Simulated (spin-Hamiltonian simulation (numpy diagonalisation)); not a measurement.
# χT and magnetisation of Cr³⁺

Computed from a spin Hamiltonian for Cr³⁺ in a powder, as isolated centres without exchange between them. Spin S = 3/2; g = 1.9944; D = 9570 MHz; E = 957 MHz. χ is taken as moment over field at 1 T.

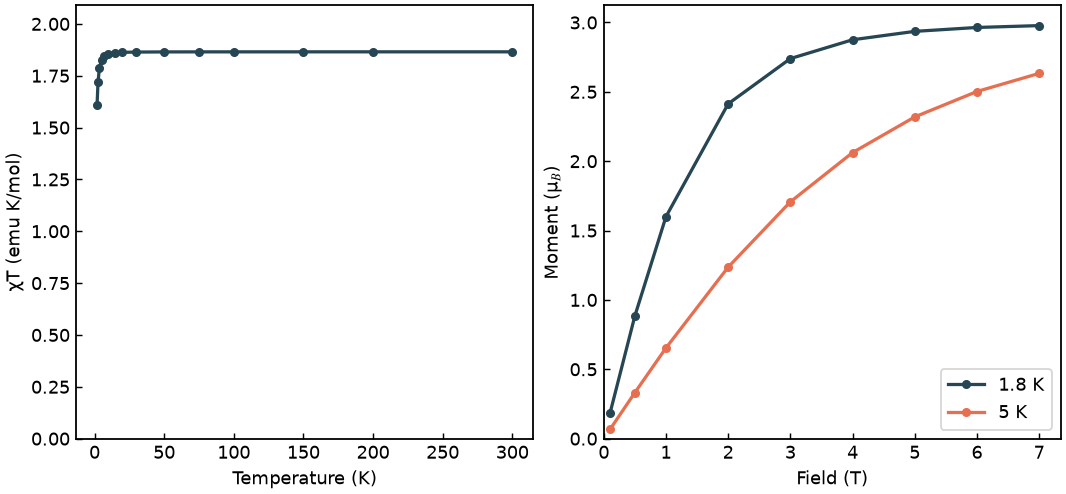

At 300 K χT is 1.865 emu K/mol, an effective moment of 3.86 μ_B. Free spins with S = 3/2 and these g values give the same: N_A μ_B² g² S(S + 1)/3k_B = 1.865. On cooling to 1.8 K it falls by 14 %. The field of 1 T used here begins to saturate the spins at such temperatures, which accounts for it. At 1.8 K and 7 T the moment is 2.98 μ_B, close to the saturation value g S = 2.99 μ_B.
